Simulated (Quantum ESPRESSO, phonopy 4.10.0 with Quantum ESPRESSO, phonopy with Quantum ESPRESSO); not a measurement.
## WS2: heat capacity C_V against temperature, fitted and tested on a withheld row

System: WS2, 1 W and 2 S in the cell. Cell as run: a = 3.146, b = 3.146, c = 18.140 Å, angles 90.0, 90.0, 120.0°, 3 atoms.

Method: DFT PBEsol, plane waves, GBRV ultrasoft pseudopotentials (phonopy 4.10.0 with Quantum ESPRESSO 7.5). Settings shared by all rows: X PBEsol, P GBRV ultrasoft, cutoff 40 Ry, smearing width 0.002 Ry, 3×3×1 k-mesh, own relaxed cell on, 3×3×1 supercell, displacement 0.02 Å, n displaced cells 3. Values taken over the cell's volume include its vacuum. These are harmonic frequencies at zero temperature: anharmonic shifts and linewidths and thermal expansion are left out. Spin-orbit coupling is left out, which can matter for the heavy elements here. The sheet is repeated along c with vacuum between and no cut of the Coulomb interaction; the bending branch near Γ is rough.

Harmonic thermodynamic functions per atom, summed by phonopy over a mesh off the zone centre; melting is ignored.

Computed values, one withheld:

| temperature (K) | heat capacity C_V (J/mol-atom/K) |
| --- | --- |
| 0 | 0.00 |
| 50 | 3.39 |
| 100 | 8.95 |
| 200 | 17.55 |
| 300 | 21.10 |
| 400 | 22.65 |
| 500 | ? |
| 600 | 23.88 |
| 700 | 24.16 |
| 800 | 24.34 |
| 900 | 24.46 |
| 1000 | 24.55 |

What heat capacity C_V should the row at temperature = 500 K hold? Fit a suitable law to the other rows.

**Law.** At high temperature the harmonic heat capacity approaches 3R as C_V = 3R (1 − Θ²/20T² + b/T⁴), a parabola in 1/T², with Θ the second-moment Debye temperature. Only rows above 0.85 × 3R are used. In symbols, C_V = c0 + c1 w + c2 w², w = 10⁴/T², with heat capacity C_V in J/mol-atom/K.

**Fit.** Least squares on 6 rows gives c0 = 24.9382, c1 = -39.086 and c2 = 39.5408.

| temperature (K) | w | computed | fit | computed − fit |
| --- | --- | --- | --- | --- |
| 400 | 0.0625 | 22.65 | 22.650 | 0.000 |
| 600 | 0.027778 | 23.88 | 23.883 | -0.003 |
| 700 | 0.020408 | 24.16 | 24.157 | 0.003 |
| 800 | 0.015625 | 24.34 | 24.337 | 0.003 |
| 900 | 0.012346 | 24.46 | 24.462 | -0.002 |
| 1000 | 0.01 | 24.55 | 24.551 | -0.001 |

The intercept, 24.94, stands against 3R = 24.94 J/(mol K). From the linear term, Θ = √(−20 × 10⁴ c1 / c0) = 560 K.

**Prediction.** At temperature = 500 K, w = 0.04, so the law predicts 23.438 J/mol-atom/K. The computed value is 23.44 J/mol-atom/K, within one unit of its last digit of the prediction. The row lies between fitted rows, so this is an interpolation. The miss is of the size of the rounding of the printed values.

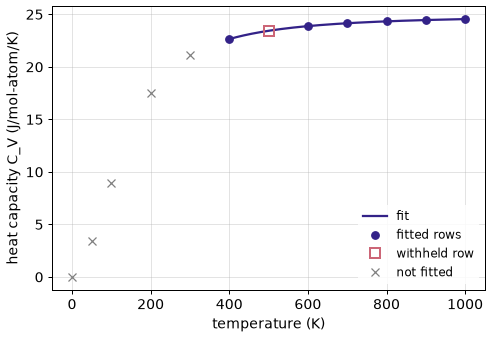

The rows, the fitted law and the withheld row.

The run (Quantum ESPRESSO, forces on displaced supercells, PBEsol, WS2, 3 atoms in the unit cell, k-mesh 3×3×1, supercell 3×3×1) took 16 min on 8 threads of Arm Neoverse V2, shared host.

[Hosts, paths, dates, database ids (printed as entryN), source tags and the programs' standing remarks are cut or masked in the printed files.]
